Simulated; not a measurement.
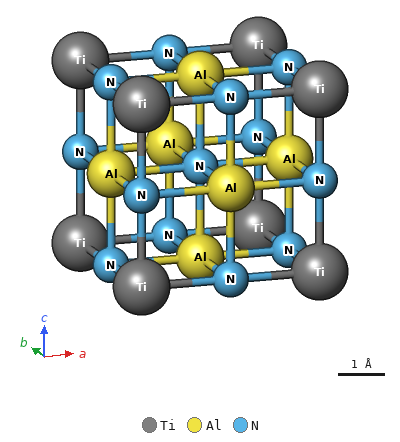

*The input geometry (ball-and-stick view of the cell of the calculation, seen slightly off an axis).*

Near neighbours in the crystal (not all of them lie inside the picture): Ti has 6 N at 2.07 Å; Al has 6 N at 2.07 Å; N has 4 Al at 2.07 Å and 2 Ti at 2.07 Å; N has 6 Al at 2.07 Å.

## TiAl3N4: single-point calculation

The run: single-point calculation of TiAl3N4 (8 atoms in the cell). Method and program: DFT, PBE, paw_fr, spin-orbit coupling.

The structure was made by a generator, so it may or may not be a known phase. The run did not end well.

Input
```yaml
crystal:
  lattice:
    - [4.1356400236, 0.0, 0.0]
    - [0.0, 4.1356400236, 0.0]
    - [0.0, 0.0, 4.1356400236]
  atoms:
    - { symbol: Ti, position: [0.0, 0.0, 0.0], spin: 0.41, spin_axis: [0, 0, 1] }
    - { symbol: Al, position: [0.5, 0.0, 0.5] }
    - { symbol: Al, position: [0.5, 0.5, 0.0] }
    - { symbol: Al, position: [0.0, 0.5, 0.5] }
    - { symbol: "N", position: [0.0, 0.5, 0.0] }
    - { symbol: "N", position: [0.5, 0.5, 0.5] }
    - { symbol: "N", position: [0.0, 0.0, 0.5] }
    - { symbol: "N", position: [0.5, 0.0, 0.0] }
basis:
  ecutwfc: "250 eV"
kpoints:
  mp_grid: { grid: [10, 10, 10] }
hamiltonian:
  xc: pbe
  pseudopotentials: { kind: paw_fr }
scf:
  occupations: { method: gaussian, width: 0.1 }
output:
  forces: true
  eigenvalues: true
  stress: true
magnetization:
  noncollinear: true
  spin_orbit: true
accuracy: high
```

Run as:
```bash
dft run input.yaml --threads 1 --pin off --max-ram 2560MiB --backend cpu --events-out ev --progress --plain --runs-dir out
```

Log
```
Warning: basis.ecutwfc = 250 eV is below the records' recommended 420 eV, and the density's cutoff is lower with it unless basis.ecutrho_ratio is high enough to keep the records' density cutoff: compare with a run at a higher cutoff
Warning: output.stress: scf.convergence.dr2_threshold = 1e-7 eV (the SCF's general default) is looser than the 8e-10 eV advised for a printed stress (1e-10 eV for each atom of the cell: 8). What an SCF threshold leaves in a stress goes as its square root, and in the free energy as the threshold itself, and one threshold admits the most on a small cell: of the crystals measured, under no hybrid functional and no lock of the moments, on runs that ended without the residual-converged pass, on stresses that held no estimate of that error, the worst erred by over 100 MPa in a component at 1e-7 eV an atom and by under 5 at 1e-10. Set scf.convergence.dr2_threshold to 8e-10 eV or tighter. The threshold is an SCF's pass mark: one that does not reach it within its budget of iterations ends unconverged, or closes short of it on a stop that the run arms, and scf.convergence.dr2_threshold's page says what that costs each kind of run
Engine: dft, x86_64-unknown-linux-gnu
Pseudopotentials: kind: paw_fr
Pseudopotential: Ti, paw_fr, valence charge 12, recommended cutoff 420 eV (normal), Ti.paw#standard-fr
Pseudopotential: Al, paw_fr, valence charge 3, recommended cutoff 420 eV (normal), Al.paw#standard-fr
Pseudopotential: N, paw_fr, valence charge 5, recommended cutoff 420 eV (normal), N.paw#standard-fr
Functional definition: PBE
  parameter kappa = 0.804
  parameter beta = 0.06672455060314922
  exchange = pbe_x(kappa = kappa, mu = beta*pi^2/3)
  correlation = pbe_c(beta = beta)
Crystal: 8 atoms, lattice volume = 70.734 Å³
Basis set: ecut = 250 eV, 619 PW (Γ), exchange–correlation on 50×50×50 points (8 copies of the dense FFT grid, shifted against one another)
Bands: 58, of which v1, the nominal top of the filled ones, is band 41 counted from 1 (40 counted from 0)
Symmetry: 8 space group operations + 8 with time reversal
Magnetic group: BNS 123.345 (UNI 1005), of the structure as read, at distance tolerance 4.1e-5 Å
k-points: 126 of 1000 (time reversal used)
Projection manifold: j_resolved (fully-relativistic pseudo-atomic orbitals)
Non-local potential: Ti, projectors of the file, l = 0: 3, l = 1: 4, l = 2: 6, l = 3: 2
Non-local potential: Al, projectors of the file, l = 0: 2, l = 1: 4, l = 2: 2
Non-local potential: N, projectors of the file, l = 0: 2, l = 1: 4, l = 2: 2
PAW form: soft (Blöchl's): semilocal exchange-correlation on the pseudo side does not see the compensation charge
PAW one-centre angular grid: Ti, 590 points (default); XC on 96 Gauss nodes
PAW one-centre angular grid: Al, 110 points (default); XC on 64 Gauss nodes
PAW one-centre angular grid: N, 110 points (default); XC on 64 Gauss nodes
Initial density: superposition of atomic densities (chi_scale 0.1, normalization cell, long waves kept (reshape's long-wave potential 0.01 eV rms))
Starting moments: Σ|m| = 0.41 μB on 1 of 8 sites
Initial wavefunctions: pseudopotential atomic-orbital guess
Functional: x = pbe(κ = 0.804, μ = 0.2195149727645171), c = pbe(β = 0.06672455060314922)
SCF iter   1: F=—  HF=-5655.446120 eV  |F-HF|=—  |Δ(HF+E_count)|=         —  Δρ=9.37e-2  dr2=8.33e0  dr2_m=2.89e-2  ethr=3.10e-3  |M|=2.52e-1 ∫|m|=2.73e-1 μB  |m|>n=0.0e0 m-floor=0.0e0 τ_xc=0.0e0 mc-row=0.0e0  β_m=0.30  ⟨swp⟩=5.9  Hψ=36315  notcnv=0  defer=272
preconditioner: auto → Kerker (q_TF=auto, 2.491 Å⁻¹)  [metal: Δε(μ)=0.066 eV  Ē_g=11.879 eV  σ=0.100 eV  W_gap=0.33  n_scr=18 (ndim 8)  ℏωp=25.4 eV  f_vac=0.000  D(μ)=1.51/eV (n_scr^D=6)]
spin=Noncollinear: Kerker preconditioning applied to the charge; magnetization (m_x, m_y, m_z) channels mix plain (no charge-response kernel on spin).
SCF iter   2: F=—  HF=-5654.152385 eV  |F-HF|=—  |Δ(HF+E_count)|=    1.29e0  Δρ=6.57e-2  dr2=4.33e0  dr2_m=1.70e-2  ethr=3.10e-3  |M|=2.41e-1 ∫|m|=2.59e-1 μB  |m|>n=0.0e0 m-floor=0.0e0 τ_xc=7.0e-6 mc-row=0.0e0  β_m=0.30  ⟨swp⟩=2.1  Hψ=11971  notcnv=0  defer=1291
SCF iter   3: F=—  HF=-5652.810424 eV  |F-HF|=—  |Δ(HF+E_count)|=    1.34e0  Δρ=2.90e-2  dr2=6.42e-1  dr2_m=1.31e-2  ethr=3.10e-3  |M|=2.19e-1 ∫|m|=2.33e-1 μB  |m|>n=0.0e0 m-floor=0.0e0 τ_xc=1.1e-5 mc-row=0.0e0  β_m=0.30  ⟨swp⟩=2.2  Hψ=12576  notcnv=0  defer=1301
SCF iter   4: F=—  HF=-5652.612371 eV  |F-HF|=—  |Δ(HF+E_count)|=   1.98e-1  Δρ=1.19e-2  dr2=9.32e-2  dr2_m=9.85e-3  ethr=1.57e-3  |M|=1.99e-1 ∫|m|=2.10e-1 μB  |m|>n=0.0e0 m-floor=0.0e0 τ_xc=1.2e-5 mc-row=0.0e0  β_m=0.30  ⟨swp⟩=2.2  Hψ=10298  notcnv=0  defer=1316
SCF iter   5: F=—  HF=-5652.588878 eV  |F-HF|=—  |Δ(HF+E_count)|=   2.35e-2  Δρ=6.49e-3  dr2=2.66e-2  dr2_m=6.14e-3  ethr=2.27e-4  |M|=1.87e-1 ∫|m|=1.97e-1 μB  |m|>n=0.0e0 m-floor=0.0e0 τ_xc=1.3e-5 mc-row=0.0e0  β_m=0.30  ⟨swp⟩=2.9  Hψ=11596  notcnv=0  defer=1316
SCF iter   6: F=—  HF=-5652.582340 eV  |F-HF|=—  |Δ(HF+E_count)|=   6.54e-3  Δρ=4.77e-3  dr2=4.06e-3  dr2_m=3.69e-3  ethr=6.49e-5  |M|=1.78e-1 ∫|m|=1.87e-1 μB  |m|>n=0.0e0 m-floor=0.0e0 τ_xc=1.3e-5 mc-row=0.0e0  β_m=0.30  ⟨swp⟩=2.0  Hψ=11830  notcnv=0  defer=1316
SCF iter   7: F=—  HF=-5652.581992 eV  |F-HF|=—  |Δ(HF+E_count)|=   3.47e-4  Δρ=3.90e-3  dr2=9.44e-4  dr2_m=2.47e-3  ethr=9.90e-6  |M|=1.68e-1 ∫|m|=1.76e-1 μB  |m|>n=0.0e0 m-floor=0.0e0 τ_xc=1.2e-5 mc-row=0.0e0  β_m=0.30  ⟨swp⟩=2.6  Hψ=10147  notcnv=0  defer=1316
SCF iter   8: F=—  HF=-5652.582295 eV  |F-HF|=—  |Δ(HF+E_count)|=   3.02e-4  Δρ=3.28e-3  dr2=1.65e-4  dr2_m=1.74e-3  ethr=2.30e-6  |M|=1.58e-1 ∫|m|=1.66e-1 μB  |m|>n=0.0e0 m-floor=0.0e0 τ_xc=1.2e-5 mc-row=0.0e0  β_m=0.30  ⟨swp⟩=2.2  Hψ=8657  notcnv=0  defer=1316
Mixer restart at iter 8: flushing history
spin-set hold released at iteration 8 (site moments contracting): the magnetisation degrees of freedom join the quasi-Newton model from the next iteration; the mixer history was flushed
SCF iter   9: F=—  HF=-5652.582567 eV  |F-HF|=—  |Δ(HF+E_count)|=   2.73e-4  Δρ=2.78e-3  dr2=8.49e-5  dr2_m=1.25e-3  ethr=4.01e-7  |M|=1.50e-1 ∫|m|=1.56e-1 μB  |m|>n=0.0e0 m-floor=0.0e0 τ_xc=1.1e-5 mc-row=0.0e0  β_m=0.44  ⟨swp⟩=2.1  Hψ=7227  notcnv=0  defer=1316
SCF iter  10: F=—  HF=-5652.583323 eV  |F-HF|=—  |Δ(HF+E_count)|=   7.56e-4  Δρ=1.41e-3  dr2=1.72e-5  dr2_m=3.21e-4  ethr=2.07e-7  |M|=1.13e-1 ∫|m|=1.18e-1 μB  |m|>n=0.0e0 m-floor=0.0e0 τ_xc=8.0e-6 mc-row=0.0e0  β_m=0.78  ⟨swp⟩=2.3  Hψ=12198  notcnv=0  defer=1316
SCF iter  11: F=—  HF=-5652.583832 eV  |F-HF|=—  |Δ(HF+E_count)|=   5.09e-4  Δρ=5.82e-4  dr2=7.86e-6  dr2_m=5.49e-5  ethr=4.21e-8  |M|=6.80e-2 ∫|m|=7.06e-2 μB  |m|>n=0.0e0 m-floor=0.0e0 τ_xc=3.5e-6 mc-row=0.0e0  β_m=0.89  ⟨swp⟩=3.0  Hψ=12647  notcnv=0  defer=1316
SCF iter  12: F=—  HF=-5652.583610 eV  |F-HF|=—  |Δ(HF+E_count)|=   2.21e-4  Δρ=2.25e-4  dr2=6.87e-6  dr2_m=8.23e-6  ethr=1.92e-8  |M|=2.51e-2 ∫|m|=2.60e-2 μB  |m|>n=0.0e0 m-floor=0.0e0 τ_xc=5.4e-7 mc-row=0.0e0  β_m=0.93  ⟨swp⟩=3.0  Hψ=13003  notcnv=0  defer=1316
SCF iter  13: F=—  HF=-5652.583647 eV  |F-HF|=—  |Δ(HF+E_count)|=   3.68e-5  Δρ=6.46e-5  dr2=2.32e-6  dr2_m=5.60e-8  ethr=1.68e-8  |M|=1.60e-3 ∫|m|=1.65e-3 μB  |m|>n=0.0e0 m-floor=0.0e0 τ_xc=4.5e-9 mc-row=0.0e0  β_m=0.97  ⟨swp⟩=3.0  Hψ=12020  notcnv=0  defer=1316
SCF iter  14: F=—  HF=-5652.583647 eV  |F-HF|=—  |Δ(HF+E_count)|=   2.42e-7  Δρ=2.04e-5  dr2=5.74e-7  dr2_m=4.17e-10  ethr=5.66e-9  |M|=1.37e-4 ∫|m|=1.50e-4 μB  |m|>n=0.0e0 m-floor=0.0e0 τ_xc=6.7e-11 mc-row=0.0e0  β_m=0.96  ⟨swp⟩=2.0  Hψ=10922  notcnv=0  defer=1316
```

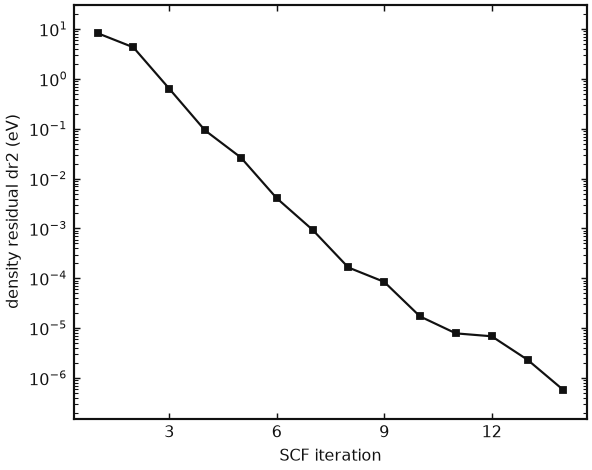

*Convergence of the self-consistent field: density residual dr2 against the SCF iteration.*

The run ended after 14 iterations.

What the run reported

- outcome: stopped at the time limit
- space group (tolerance 0.01 Å): Pm-3m (221)
- hardware: 1 thread of Intel Xeon @ 2.50GHz (Skylake/Cascade Lake), 189 GiB of memory available, shared host
- wall time: 4.3 min
- peak memory: 0.73 GiB

What went wrong

Settings chosen away from the usual ones: hamiltonian.pseudopotentials set to {"kind": "paw_fr"}; magnetization set to {"noncollinear": true, "spin_orbit": true} (from {"spin_polarized": true}); basis.ecutwfc set to 250 eV (from 420); accuracy set to high. The run was cut off by its time limit, so the output is incomplete. Warnings of the run: the cutoff is below the recommended one; the SCF threshold is looser than advised for the printed stress.
